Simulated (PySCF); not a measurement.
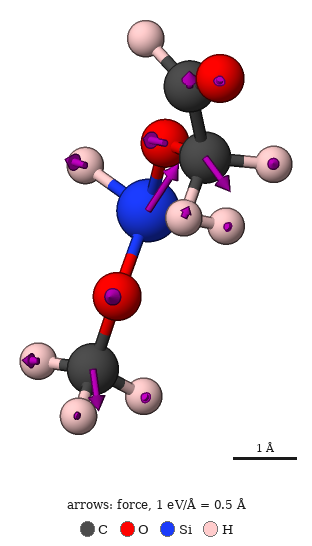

Starting geometry of C$_{3}$H$_{8}$O$_{3}$Si with the computed forces as purple arrows. Style: ball-and-stick. Shown from a free direction.

The start comes from GFN2-xTB. Its atoms were then displaced at random by about 0.01 Å.

Level of theory: PBE0-D3(BJ)/def2-SVP geometry optimisation, gas phase in PySCF. 

### Is this structure relaxed? If not, where do the atoms go?

It isn't relaxed: the largest force vector, on the Si atom, is 1.88 eV/Å. The final displacements have little in common with the starting forces (cosine between the two patterns 0.05). The largest moves after the best rigid fit, 0.40 Å, are those of O and H atoms. Largest moves by element: H 0.40 Å, O 0.40 Å, Si 0.17 Å, C 0.13 Å. Some distances before and after: O–Si 1.610 → 1.654 Å, H–Si 1.441 → 1.484 Å, C–O 1.365 → 1.399 Å, C–H 1.087 → 1.104 Å. Among the angles between lasting bonds that change: O–Si–H 100.5° → 105.1°, Si–O–C 128.2° → 124.2°, O–C–H 109.6° → 112.6°. Among other motions, groups turn about O–Si by about 30°, C–O by about 20°. The energy falls by 4.13 kcal/mol in 19 geometry steps.

Time and hardware: the PBE0-D3(BJ)/def2-SVP geometry optimisation behind this (15 atoms in its input) took 1.7 min of wall time on one thread of Intel Xeon 6975P-C, with a peak memory of 0.56 GiB. The host was shared with other jobs, which can slow a run.
